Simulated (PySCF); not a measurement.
**C3H9BN2: NMR shifts at several levels of theory**

How much do the NMR shifts of C3H9BN2 (`NB(N)C1CC1`) depend on the level of theory, and what does each level cost?

The runs use PySCF 2.14.0, with density-fitted response routines of our own; the level of theory stands in each step. All values are computed, except where a source is named. Atoms are numbered from 0 throughout.

### Step 1. The molecule as given

15 atoms, charge 0, multiplicity 1; geometry from: GFN2-xTB.

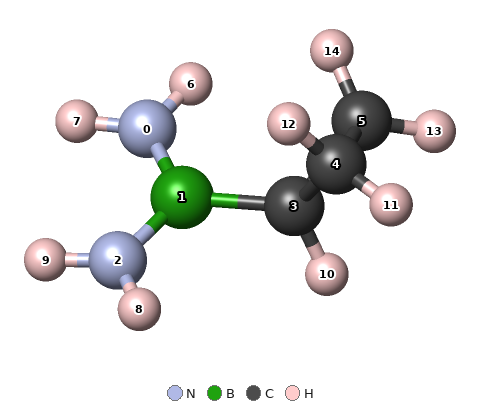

As it starts; nitrogen light blue, boron green, carbon dark grey, hydrogen pink, atoms numbered.

### Step 2. Optimising the geometry at PBE0-D3(BJ)/def2-SVP

The job: settings as JSON, then the geometry in Å.

```
{"job": {"xc": "PBE0", "basis": "def2-SVP", "d3": "d3bj", "grid": 1, "kind": "geom"}, "charge": 0, "multiplicity": 1}
N      1.475444    -1.059838     0.731867
B      0.976783     0.012454    -0.022825
N      1.768590     1.152758    -0.236189
C     -0.474781    -0.039264    -0.653782
C     -1.621477     0.703295    -0.018327
C     -1.609496    -0.791894    -0.018994
H      0.958834    -1.906144     0.884068
H      2.391921    -1.073807     1.142809
H      1.442257     1.951240    -0.748127
H      2.697236     1.267439     0.129003
H     -0.495390    -0.030925    -1.740233
H     -2.330642     1.213695    -0.654605
H     -1.440461     1.211060     0.917660
H     -2.313320    -1.309322    -0.655176
H     -1.429911    -1.292756     0.920938
```

Log:

```text
step   0  E = -253.67685410  max force = 0.009423
step   1  E = -253.67812298  max force = 0.001929
step   2  E = -253.67814329  max force = 0.000470
step   3  E = -253.67815564  max force = 0.000991
step   4  E = -253.67816893  max force = 0.001138
step   5  E = -253.67820460  max force = 0.001084
step   6  E = -253.67823621  max force = 0.001550
step   7  E = -253.67828898  max force = 0.001831
step   8  E = -253.67861299  max force = 0.002446
step   9  E = -253.67858292  max force = 0.006079
step  10  E = -253.67903916  max force = 0.003665
step  11  E = -253.67921094  max force = 0.002590
step  12  E = -253.67944289  max force = 0.001804
step  13  E = -253.67954831  max force = 0.001427
step  14  E = -253.67959095  max force = 0.000901
step  15  E = -253.67961583  max force = 0.000755
step  16  E = -253.67962273  max force = 0.000815
step  17  E = -253.67962377  max force = 0.000637
step  18  E = -253.67961878  max force = 0.000547
step  19  E = -253.67962104  max force = 0.000344
step  20  E = -253.67962160  max force = 0.000191
step  21  E = -253.67962002  max force = 0.000238
optimisation converged
```

Run time: 2.5 min. Hardware: 1 thread, shared host.

The steps of the relaxation:

| step | energy from step 0 (eV) | largest force component (eV/Å) |
| --- | --- | --- |
| 0 | 0.0000 | 0.4846 |
| 1 | -0.0345 | 0.0992 |
| 2 | -0.0351 | 0.0242 |
| 3 | -0.0354 | 0.0510 |
| 4 | -0.0358 | 0.0585 |
| 5 | -0.0367 | 0.0557 |
| 6 | -0.0376 | 0.0797 |
| 7 | -0.0390 | 0.0942 |
| 8 | -0.0479 | 0.1258 |
| 9 | -0.0470 | 0.3126 |
| 10 | -0.0595 | 0.1885 |
| 11 | -0.0641 | 0.1332 |
| 12 | -0.0704 | 0.0928 |
| 13 | -0.0733 | 0.0734 |
| 14 | -0.0745 | 0.0463 |
| 15 | -0.0752 | 0.0388 |
| 16 | -0.0753 | 0.0419 |
| 17 | -0.0754 | 0.0328 |
| 18 | -0.0752 | 0.0281 |
| 19 | -0.0753 | 0.0177 |
| 20 | -0.0753 | 0.0098 |
| 21 | -0.0753 | 0.0122 |

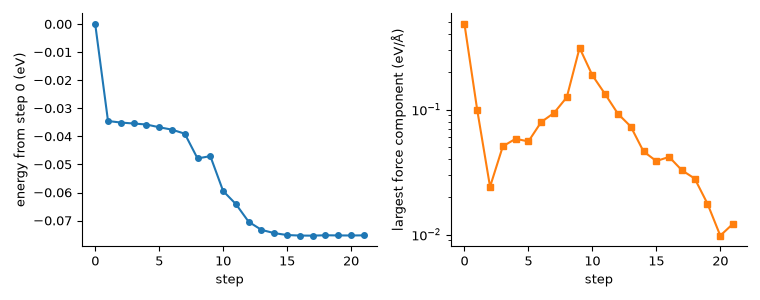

Energy and force, step by step.

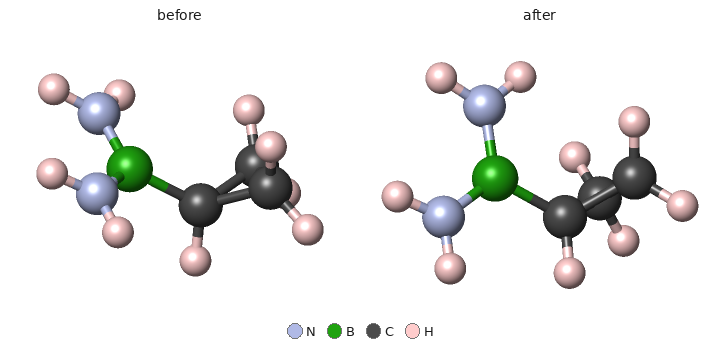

Before and after, at one scale.

Distances of close pairs at the start and the end, largest changes first:

| bond | before (Å) | after (Å) | change (Å) |
| --- | --- | --- | --- |
| N0–B1 | 1.403 | 1.419 | +0.016 |
| C5–H14 | 1.080 | 1.095 | +0.015 |
| C4–H12 | 1.080 | 1.095 | +0.015 |
| C5–H13 | 1.081 | 1.094 | +0.013 |
| C4–H11 | 1.081 | 1.094 | +0.013 |
| B1–N2 | 1.405 | 1.417 | +0.013 |
| C3–H10 | 1.087 | 1.096 | +0.010 |
| C3–C5 | 1.502 | 1.512 | +0.010 |

The next job starts from the end point, and lists it.

| at the end point | value |
| --- | --- |
| point group (found at 0.08 Å tolerance) | Cs |
| rotational constants (GHz, main isotopes) | 6.317, 2.461, 2.057 |
| dipole moment (D) | 1.30 |

### Step 3. NMR shieldings: WP04/pcSseg-1

The job: settings as JSON, then the geometry in Å.

```
{"job": {"kind": "nmr", "xc": "WP04", "basis": "pcSseg-1", "pop": false}, "charge": 0, "multiplicity": 1}
N      1.127440    -0.529435     1.283120
B      0.901627     0.180123     0.074834
N      1.945653     0.907241    -0.549384
C     -0.524681     0.163728    -0.595328
C     -1.772705     0.139806     0.258620
C     -1.391542    -1.072701    -0.519954
H      0.401788    -1.045962     1.757238
H      2.012268    -0.549003     1.768935
H      1.803127     1.418322    -1.407289
H      2.886844     0.975359    -0.189393
H     -0.625623     0.731959    -1.527555
H     -2.639500     0.716430    -0.076596
H     -1.645230     0.129430     1.345770
H     -1.994966    -1.336156    -1.393363
H     -0.993657    -1.940066     0.016404
```

Level: GIAO WP04/pcSseg-1 NMR shielding, non-relativistic, gas phase.

Log:

```text
coarse grid: 12048 points
cycle   1  E = -260.2079216201  dE =  6.487e-01  |g| = 9.408e-01  |ddm| = 3.342e+00
cycle   2  E = -260.0380412296  dE =  1.699e-01  |g| = 1.270e+00  |ddm| = 1.573e+00
cycle   3  E = -260.4065981753  dE = -3.686e-01  |g| = 6.304e-02  |ddm| = 9.815e-01
cycle   4  E = -260.4072385120  dE = -6.403e-04  |g| = 3.368e-02  |ddm| = 6.467e-02
cycle   5  E = -260.4075043136  dE = -2.658e-04  |g| = 8.078e-03  |ddm| = 2.980e-02
cycle   6  E = -260.4075181869  dE = -1.387e-05  |g| = 1.854e-03  |ddm| = 7.159e-03
cycle   7  E = -260.4075189924  dE = -8.055e-07  |g| = 3.879e-04  |ddm| = 1.559e-03
final grid: 115168 points
cycle   8  E = -260.4508639551  dE = -6.442e-05  |g| = 1.188e-02  |ddm| = 3.410e-02
cycle   9  E = -260.4508361165  dE =  2.784e-05  |g| = 1.658e-02  |ddm| = 1.812e-02
cycle  10  E = -260.4508949310  dE = -5.881e-05  |g| = 7.338e-04  |ddm| = 1.047e-02
cycle  11  E = -260.4508950268  dE = -9.577e-08  |g| = 3.887e-04  |ddm| = 7.642e-04
cycle  12  E = -260.4508950599  dE = -3.313e-08  |g| = 6.611e-05  |ddm| = 2.953e-04
cycle  13  E = -260.4508950606  dE = -7.118e-10  |g| = 3.214e-05  |ddm| = 5.762e-05
cycle  14  E = -260.4508950609  dE = -2.204e-10  |g| = 5.677e-06  |ddm| = 2.369e-05
converged SCF energy = -260.4508950609

GIAO shielding tensors (ppm)
atom      isotropic    diamagn.    paramagn.     s11        s22        s33       span
  0 N      200.441     320.051    -119.610    158.856    204.993    237.474     78.618
  1 B       65.039     193.609    -128.571     41.850     50.471    102.794     60.944
  2 N      190.705     318.158    -127.452    145.085    189.901    237.130     92.045
  3 C      172.007     253.384     -81.377    136.492    160.312    219.218     82.726
  4 C      164.298     254.252     -89.954    136.201    156.836    199.858     63.657
  5 C      164.257     254.482     -90.225    136.162    156.880    199.728     63.566
  6 H       30.381      33.875      -3.494     23.353     31.430     36.360     13.006
  7 H       30.077      31.182      -1.105     23.854     27.252     39.123     15.269
  8 H       29.392      31.883      -2.491     23.455     28.013     36.709     13.253
  9 H       29.751      30.526      -0.775     23.735     26.845     38.673     14.939
 10 H       32.091      33.677      -1.587     25.369     30.186     40.717     15.348
 11 H       31.089      30.483       0.606     25.547     27.299     40.421     14.873
 12 H       31.399      33.004      -1.605     25.485     30.100     38.611     13.126
 13 H       31.083      30.424       0.659     25.548     27.291     40.411     14.862
 14 H       31.385      32.908      -1.522     25.466     30.096     38.595     13.129
```

Wall time 19 s (1 thread, shared host).

Shifts follow as δ = σ(reference) − σ, with reference shieldings (ppm) from runs at the same level and on the same kind of geometry: 1H TMS 31.56, 13C TMS 172.4, 15N NH3 246.9, 11B BF3·OEt2 95.7. The references are single molecules in the gas phase, so shifts against H2O, NH3, PH3, H3PO4 or CFCl3 are not on the usual liquid scales and can be off by tens of ppm. Atoms listed in one row are averaged.

| atoms | environment | σ (ppm) | δ (ppm) |
| --- | --- | --- | --- |
| C4, C5 | three-membered-ring carbon | 164.3 | 8.2 |
| C3 | three-membered-ring carbon | 172.0 | 0.4 |
| H6, H7, H8, H9 | hydrogen on a nitrogen bonded to B | 29.90 | 1.66 |
| H11, H13 | hydrogen on a three-membered-ring carbon | 31.09 | 0.48 |
| H12, H14 | hydrogen on a three-membered-ring carbon | 31.39 | 0.17 |
| H10 | hydrogen on a three-membered-ring carbon | 32.09 | -0.53 |
| N0, N2 | nitrogen bonded to B, 2 H | 195.6 | 51.3 |
| B1 | boron bonded to C, 2 N | 65.0 | 30.7 |

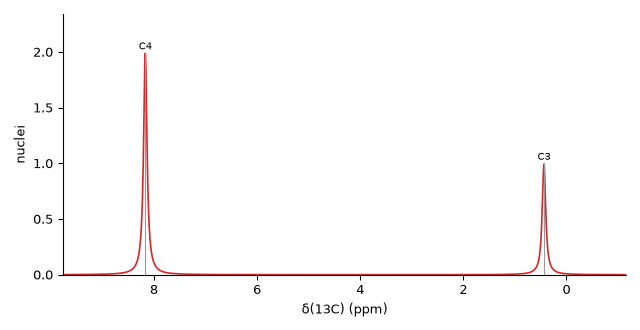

13C lines at the computed shifts, without couplings. Lines are broadened to a width of 0.08 ppm (Lorentzian).

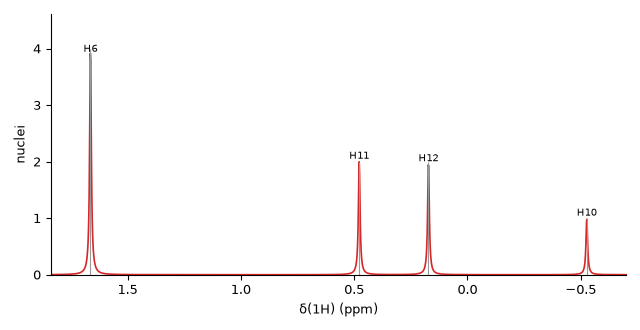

1H lines at the computed shifts, without couplings. Lines are broadened to a width of 0.01 ppm (Lorentzian).

Ring of atoms C3, C4, C5: NICS(0) -42.5, NICS(1) -8.1, NICS(1)zz -23.9 ppm (means of both faces).

In rings of three or four atoms NICS is ruled by the nearby σ bonds, so it says little on aromaticity.

### Step 4. Nuclear shieldings: B97-2/pcSseg-1

Settings changed since step 3:

```diff
@@ -1,2 +1,2 @@
-{"job": {"kind": "nmr", "xc": "WP04", "basis": "pcSseg-1", "pop": false}, "charge": 0, "multiplicity": 1}
+{"job": {"kind": "nmr", "xc": "B97-2", "basis": "pcSseg-1", "pop": false}, "charge": 0, "multiplicity": 1}
 N      1.127440    -0.529435     1.283120
```

Method: GIAO B97-2/pcSseg-1 NMR shielding, non-relativistic, gas phase.

Log:

```text
coarse grid: 12048 points
cycle   1  E = -253.9357978065  dE =  6.844e-01  |g| = 5.815e-01  |ddm| = 3.266e+00
cycle   2  E = -253.9012533857  dE =  3.454e-02  |g| = 7.171e-01  |ddm| = 1.021e+00
cycle   3  E = -254.0187412991  dE = -1.175e-01  |g| = 3.586e-02  |ddm| = 5.771e-01
cycle   4  E = -254.0189665866  dE = -2.253e-04  |g| = 1.767e-02  |ddm| = 3.864e-02
cycle   5  E = -254.0190356848  dE = -6.910e-05  |g| = 4.958e-03  |ddm| = 1.509e-02
cycle   6  E = -254.0190408695  dE = -5.185e-06  |g| = 1.231e-03  |ddm| = 4.684e-03
final grid: 115168 points
cycle   7  E = -254.0382853487  dE = -6.403e-05  |g| = 2.592e-03  |ddm| = 2.883e-02
cycle   8  E = -254.0382849787  dE =  3.699e-07  |g| = 3.002e-03  |ddm| = 5.252e-03
cycle   9  E = -254.0382872303  dE = -2.252e-06  |g| = 1.837e-04  |ddm| = 2.607e-03
cycle  10  E = -254.0382872358  dE = -5.585e-09  |g| = 1.204e-04  |ddm| = 2.738e-04
cycle  11  E = -254.0382872389  dE = -3.052e-09  |g| = 3.367e-05  |ddm| = 9.697e-05
cycle  12  E = -254.0382872391  dE = -2.303e-10  |g| = 7.552e-06  |ddm| = 2.499e-05
converged SCF energy = -254.0382872391

GIAO shielding tensors (ppm)
atom      isotropic    diamagn.    paramagn.     s11        s22        s33       span
  0 N      212.818     317.723    -104.905    169.259    217.694    251.501     82.242
  1 B       73.097     192.615    -119.518     50.305     58.501    110.485     60.180
  2 N      201.702     316.059    -114.358    154.647    199.775    250.683     96.036
  3 C      185.128     251.756     -66.627    151.806    172.760    230.819     79.012
  4 C      177.249     252.628     -75.380    150.730    169.317    211.700     60.970
  5 C      177.210     252.897     -75.687    150.696    169.356    211.579     60.883
  6 H       30.247      33.110      -2.863     22.991     31.120     36.631     13.641
  7 H       29.888      30.941      -1.054     23.565     26.622     39.476     15.911
  8 H       29.187      31.525      -2.338     23.149     27.448     36.964     13.815
  9 H       29.550      30.390      -0.840     23.416     26.170     39.064     15.648
 10 H       31.923      33.107      -1.184     24.844     29.619     41.305     16.461
 11 H       30.874      30.499       0.375     24.967     26.645     41.010     16.043
 12 H       31.248      32.224      -0.975     25.000     29.634     39.111     14.112
 13 H       30.868      30.476       0.392     24.968     26.636     40.999     16.032
 14 H       31.235      32.168      -0.934     24.978     29.631     39.095     14.117
```

Run time: 18 s. Hardware: 1 thread, shared host.

In short: δ C4 6.5, C3 -1.4, N0 55.6, B1 28.7, H6 1.66, H11 0.50 ppm (means over like atoms).

[end of part 1 of 2]
